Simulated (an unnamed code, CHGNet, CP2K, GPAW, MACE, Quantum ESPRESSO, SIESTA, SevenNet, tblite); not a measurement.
# Random wurtzite alloy of AlN and GaN (72 atoms): one structure in several programs

Aim: run random wurtzite alloy of AlN and GaN (72 atoms) in several programs and set results and cost side by side. A plane-wave run serves as the reference.

Main program and level: unnamed code; Kohn-Sham DFT, PBE, PAW, plane waves.

**1. The structure**

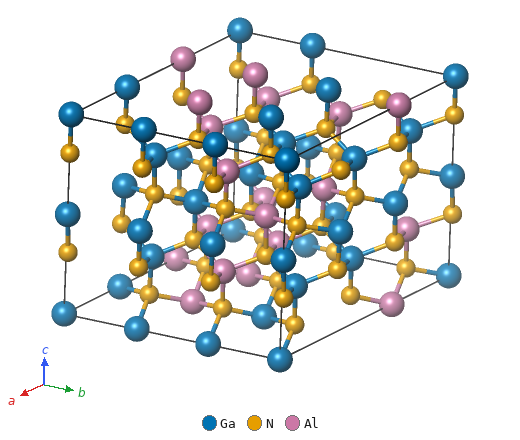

The cell as given, from a free direction (gallium blue, nitrogen orange, aluminium pink). Bonds to atoms that aren't drawn are left out. Some periodic images of atoms are drawn too.

The cell holds 72 atoms: 22 Ga, 36 N and 14 Al. Its edges and angles: a = 9.477 Å, b = 9.477 Å, c = 10.212 Å, α = 90.0°, β = 90.0°, γ = 120.0°. It derives from AlN (wurtzite), repeated 3×3×2. Wurtzite AlN, 3 x 3 x 2 conventional cells, 22 of 36 Al sites given to Ga at random (x = 0.611), lattice by Vegard's rule (a = 3.159 Å, c = 5.106 Å); not relaxed, displaced by a Gaussian of 0.02 Å. Then every atom was moved at random, 0.02 Å r.m.s. a Cartesian component.

Coordinates:

```xyz
72
Lattice="9.4773 0.0000 0.0000 -4.7386 8.2076 0.0000 0.0000 0.0000 10.2122" Properties=species:S:1:pos:R:3 pbc="T T T"
Ga    4.7242    8.2041    0.0073
N    -0.0270    1.8598    0.6555
Al   -0.0316    1.8304    2.5418
N     9.4094    0.0387    3.1542
Ga    0.0136    0.0249    5.1306
N    -0.0132    1.8113    5.7313
Al   -0.0317    1.8054    7.6794
N     0.0237    0.0382    8.2777
Ga    7.8721    2.7621    0.0231
N    -1.6634    4.5418    0.6234
Ga   -1.5904    4.5519    2.5439
N     7.8732    2.7345    3.1709
Ga   -1.5717    2.7749    5.0618
N    -1.5505    4.5759    5.7718
Al   -1.6427    4.5256    7.6817
N    -1.5895    2.7614    8.2720
Ga    6.2633    5.4302   10.1940
N    -3.1664    7.2758    0.6107
Al   -3.1500    7.2620    2.5967
N     6.2712    5.4543    3.1782
Ga    6.2586    5.4867    5.1170
N    -3.1361    7.2922    5.7075
Ga   -3.1187    7.2738    7.6472
N    -3.1708    5.4978    8.2622
Al   -1.5554    8.2058   10.1969
N     3.2014    1.8544    0.6349
Al    3.1297    1.8347    2.5712
N    -1.6039    8.2068    3.1659
Ga   -1.5765    8.1833    5.1332
N     3.1764    1.7520    5.7357
Al    3.1624    1.8020    7.6808
N     3.1689    0.0181    8.2924
Al    1.6124    2.7656   10.1938
N     1.5751    4.5958    0.6240
Al    1.6215    4.5297    2.5453
N     1.5843    2.7710    3.2012
Ga    1.6109    2.7399    5.1187
N     1.6244    4.6094    5.7033
Ga    1.6076    4.6054    7.7057
N     1.6135    2.7687    8.2287
Ga   -0.0450    5.4951   10.1716
N    -0.0039    7.3203    0.6639
Ga   -0.0115    7.2801    2.5271
N     0.0095    5.4352    3.1627
Al   -0.0117    5.4846    5.1270
N    -0.0478    7.3350    5.7324
Ga    0.0205    7.2946    7.6755
N     0.0438    5.5162    8.2563
Ga    6.3779    0.0543    0.0272
N     6.3540    1.8249    0.5977
Ga    6.3148    1.8501    2.5347
N     1.5968    8.1783    3.1882
Ga    6.2913    0.0208    5.1357
N     6.2895    1.8676    5.7285
Ga    6.3253    1.8161    7.6988
N     1.6153    8.2013    8.2959
Al    4.7260    2.7558   10.2027
N     4.7379    4.6062    0.6815
Al    4.7340    4.5503    2.5301
N     4.7395    2.7176    3.1537
Ga    4.7320    2.7297    5.0916
N     4.7469    4.5709    5.7581
Al    4.7132    4.5499    7.6482
N     4.7100    2.7211    8.2791
Ga    3.1898    5.4987    0.0238
N     3.1745    7.3754    0.6370
Ga    3.1442    7.2763    2.5469
N     3.1768    5.4713    3.1416
Al    3.1886    5.4188    5.1488
N     3.1644    7.2863    5.6794
Ga    3.1252    7.3032    7.6421
N     3.0929    5.4640    8.2912
```

**2. The reference run**

The PAW files are the set soft_2.

Input file input.yaml:

```yaml
crystal:
  lattice:
    - [9.4773, 0.0, 0.0]
    - [-4.73865, 8.20758, 0.0]
    - [0.0, 0.0, 10.2122]
  atoms:
    - { symbol: Ga, position: [0.99826, 0.99957, 0.00071] }
    - { symbol: "N", position: [0.11045, 0.2266, 0.06419] }
    - { symbol: Al, position: [0.10817, 0.22301, 0.2489] }
    - { symbol: "N", position: [0.9952, 0.00472, 0.30887] }
    [... 62 atom lines left out ...]
    - { symbol: Ga, position: [0.77503, 0.88654, 0.2494] }
    - { symbol: "N", position: [0.66851, 0.66661, 0.30763] }
    - { symbol: Al, position: [0.66656, 0.66022, 0.50418] }
    - { symbol: "N", position: [0.77777, 0.88775, 0.55614] }
    - { symbol: Ga, position: [0.77466, 0.88981, 0.74833] }
    - { symbol: "N", position: [0.65921, 0.66572, 0.81189] }
kpoints:
  mp_grid: { grid: [1, 1, 1] }
hamiltonian:
  xc: pbe
scf:
  occupations: { method: fermi_dirac, width: 0.05 }
output:
  forces: true
  eigenvalues: true
  populations: true
  stress: true
```

Started as:

```console
> dft run input.yaml --threads 4 --pin off --max-ram 8192MiB --backend cpu --events-out ev --progress --plain --runs-dir out
```

Numbers of over 12 decimals in the logs are rounded to 6 here.

The log of the run:

```text
[...]
Pseudopotentials: kind: paw
Pseudopotential: Ga, paw, valence charge 13, recommended cutoff 420 eV (normal), Ga.paw
Pseudopotential: N, paw, valence charge 5, recommended cutoff 420 eV (normal), N.paw
Pseudopotential: Al, paw, valence charge 3, recommended cutoff 420 eV (normal), Al.paw
[... 5 lines on functional and potentials left out ...]
Crystal: 72 atoms, lattice volume = 794.363 Å³
Basis set: ecut = 420 eV, 15467 PW (Γ), exchange–correlation on 128×128×144 points (8 copies of the dense FFT grid, shifted against one another)
Bands: 326, of which v1, the nominal top of the filled ones, is band 254 counted from 1 (253 counted from 0)
Symmetry: 1 space group operations
Space group: P1 (ITA 1), of the structure as read, at distance tolerance 9.3e-5 Å
k-points: 1
[... 7 lines on functional and potentials left out ...]
Initial density: superposition of atomic densities (neutral atoms: chi_scale 0, normalization atom), corrected by the library's trained network
Initial wavefunctions: pseudopotential atomic-orbital guess
[...]
SCF iter   1: F=—  HF=-104625.964112 eV  |F-HF|=—  |Δ(HF+E_count)|=         —  Δρ=5.06e-3  dr2=2.03e-1  ethr=1.77e-3  ⟨swp⟩=5.0  Hψ=1164  notcnv=0  defer=48
preconditioner: auto → Resta (q_TF=auto, 2.532 Å⁻¹)  ε∞=4.5  [insulator: Δε(μ)=2.670 eV  Ē_g=15.865 eV  σ=0.050 eV  W_gap=1.00  n_scr=212 (ndim 8)  ℏωp=29.7 eV  f_vac=0.000  D(μ)=0.00/eV (n_scr^D=0)  ε∞_Penn≈4.5]
[...]
SCF iter   7: F=—  HF=-104625.923459 eV  |F-HF|=—  |Δ(HF+E_count)|=   3.50e-6  Δρ=1.29e-5  dr2=1.19e-6  ethr=1.75e-9  ⟨swp⟩=2.0  Hψ=566  notcnv=0  defer=61
SCF iter   8: F=-104625.923459 eV  HF=-104625.923459 eV  |F-HF|=3.06e-8  |Δ(HF+E_count)|=   3.44e-7  Δρ=2.96e-6  dr2=7.39e-8  ethr=1.97e-11  ⟨swp⟩=13.0  Hψ=1912  notcnv=0
SCF 1 converged in 8 iterations: F = -104625.923459 eV  dr2 = 7.39e-8
[...]
SCF converged after 8 iterations
Free energy (F): -104625.923459 eV
Harris-Foulkes:  -104625.923459 eV  (|F-HF|=3.06e-8)
Internal energy: -104625.923459 eV  (E = F + TS)
E sigma→0 (E₀):  -104625.923459 eV
Fermi energy:    10.250660 eV
--- Per-component energies (eV) ---
[...]
Σ components = -104625.923459   (vs F -104625.923459, Δ=0.00e0)
--- Forces (eV/Å), atoms counted from 1 ---
  atom   1  Ga     1.02012110     0.68344728    -0.02729891
  atom   2  N      1.43991173     0.41874607    -0.24289356
  atom   3  Al     0.37363980     0.01877233     0.50742633
  atom   4  N      1.96360669    -0.01032401    -0.12474319
[...]
atom  72  N      3.06593145     0.54343477     0.16997644
  max |Σ_I F_I| component: 1.11e-4 eV/Å
--- Stress (GPa, compression-positive) ---
        6.533720       0.216954      -0.003405
        0.216959       6.716338      -0.327841
       -0.003404      -0.327854       4.918780
  P = ⅓ Tr σ = 6.0563 GPa (60.563 kbar)
--- Band table (eV) ---
  k-point 0: bands = ["-6.9822", "-6.4895", "-6.4299", "-6.3490", [... 310 levels ...], "17.7744", "17.8232", "17.8387", "17.8660", "17.9849", "18.0301", "18.0807", "18.1233", "18.1604", "18.3666", "18.5528", "18.6099"]
--- Löwdin populations: 72 sites ---
  site symbol       q [e]
     0     Ga     12.2251
     1      N      5.8931
     2     Al      1.8746
[...]
71      N      5.8239
  spilling = 0.003410 (of n_electrons = 508.000000)
```

It took 11 s on 4 threads of Arm Neoverse V1, shared host; peak memory 1.1 GiB.

In the SCF lines HF is the Harris–Foulkes energy and dr2 the Hartree energy of the density residual, in eV; the loop may stop once dr2 is under the threshold and the program's other checks hold. Hψ counts applications of the Hamiltonian.

The run gave:

```yaml
free_energy: -104625.9235 eV
free_energy_per_atom: -1453.1378 eV/atom
scf_cycles: 8
pressure: 6.056 GPa
r_m_s_force_component: 0.7435 eV/Å
longest_force: 3.118 eV/Å
fermi_energy: 10.25 eV
spacing_of_highest_filled_and_lowest_empty_level: 2.644 eV
spilling_of_the_projection: 0.00341
```

Length of the force by element:

| element | coordination | atoms | mean length of the force (eV/Å) | spread | least | most |
| --- | --- | --- | --- | --- | --- | --- |
| Al | all | 14 | 0.888 | 0.39 | 0.481 | 1.73 |
| Ga | all | 22 | 1.05 | 0.393 | 0.237 | 2.13 |
| N | all | 36 | 1.35 | 0.596 | 0.497 | 3.12 |

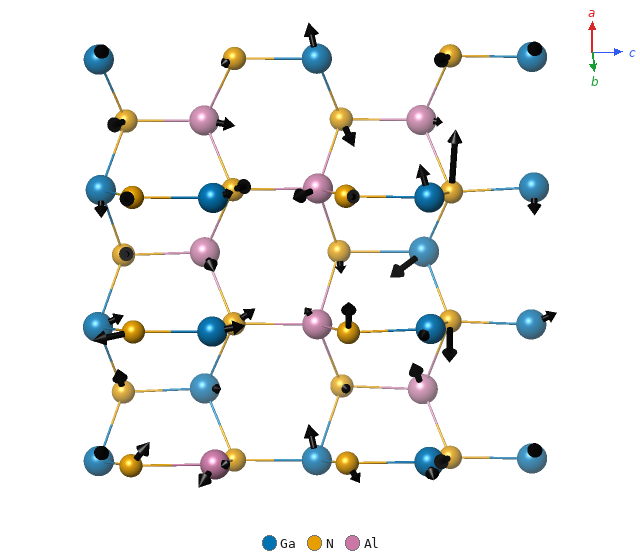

Forces as arrows; the longest in the cell is 3.12 eV/Å. Drawn is a slice 4 Å thick, seen along the normal of the ac plane.

Löwdin charges by element (they lack the spilled electrons, 0.024 e an atom on average):

| element | coordination | atoms | mean charge (e) | spread | least | most |
| --- | --- | --- | --- | --- | --- | --- |
| Al | all | 14 | 1.12 | 0.0128 | 1.08 | 1.13 |
| Ga | all | 22 | 0.782 | 0.0077 | 0.772 | 0.804 |
| N | all | 36 | -0.864 | 0.0654 | -1.02 | -0.757 |

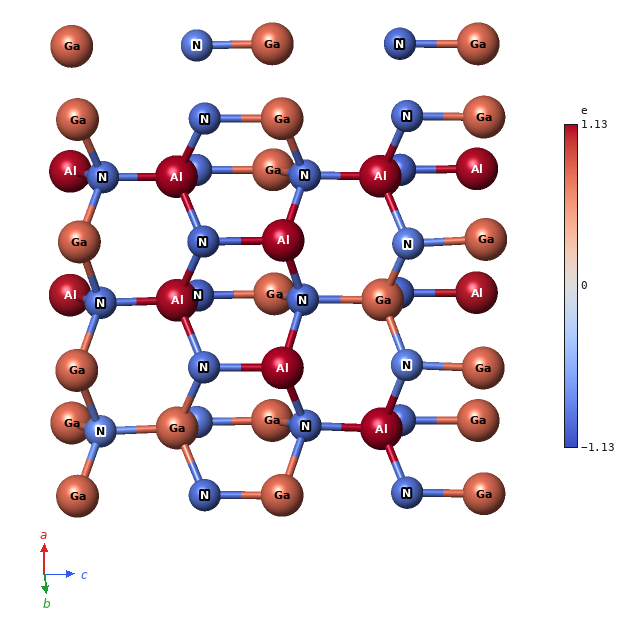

Atoms coloured by Löwdin charge. Drawn is a slice 4 Å thick, seen along the normal of the ac plane. Bonds to atoms that aren't drawn are left out.

Charge against the make-up of the first shell:

| Ga neighbours of N | atoms | mean charge (e) |
| --- | --- | --- |
| 0 | 1 | -1.02 |
| 1 | 4 | -0.957 |
| 2 | 15 | -0.896 |
| 3 | 10 | -0.826 |
| 4 | 6 | -0.761 |

The levels nearest the highest filled one (over half full), pooled over k-points and spins:

| level less the highest filled one (eV) | occupation |
| --- | --- |
| -0.503 | 2 |
| -0.450 | 2 |
| -0.409 | 2 |
| -0.0563 | 2 |
| -0.0062 | 2 |
| 0 | 2 |
| 2.64 | 0 |
| 4.72 | 0 |
| 4.74 | 0 |
| 4.85 | 0 |
| 4.91 | 0 |
| 4.94 | 0 |

**3. The other programs**

The programs:
- CHGNet: machine-learned potential, published weights.
- CP2K 2026.2: Gaussian basis with GTH pseudopotentials and a plane-wave density; labels give functional, basis (MOLOPT sets; SR short-range, UZH the newer set with its own potentials), grid cutoff/relative cutoff and solver (OT: orbital transformation; TRS4, TC2, SIGN: linear-scaling purification with its sparsity filter), or its built-in tight binding.
- GPAW 26.7.0: PAW with atomic orbitals (LCAO), plane waves or a real-space grid of spacing h.
- MACE: machine-learned potential, published weights.
- Quantum ESPRESSO 7.5: plane waves; labels (QE) give functional, pseudopotential set and cutoffs of waves/density.
- SIESTA 5.4.2: numerical atomic orbitals, whose automatically made sets are far from complete, with PseudoDojo norm-conserving potentials that we converted to its format (checked against plane waves on the same files for H, C, O, Si, Ge and Ca alone); labels give functional, basis size, energy shift and mesh cutoff.
- SevenNet: machine-learned potential, published weights.
- tblite 0.8.0: extended tight binding, driven from Python.

All use the same cell and atoms; the electronic-structure runs use the same k-mesh, and an electronic temperature of 580 K (0.05 eV) where levels are smeared.

(Part 1 of 2 ends here.)

[Also dropped from logs without a mark: logging warnings of Python, and SIESTA's first energy breakdown and zero terms.]

[Logs are printed without paths, hosts, clocks, repeated set-up lines and the standing remarks that a program may print on its own settings, such as how far it seeks lower states.]

[Hosts, paths, dates, database ids (printed as entryN), source tags and the programs' standing remarks are cut or masked in the printed files.]
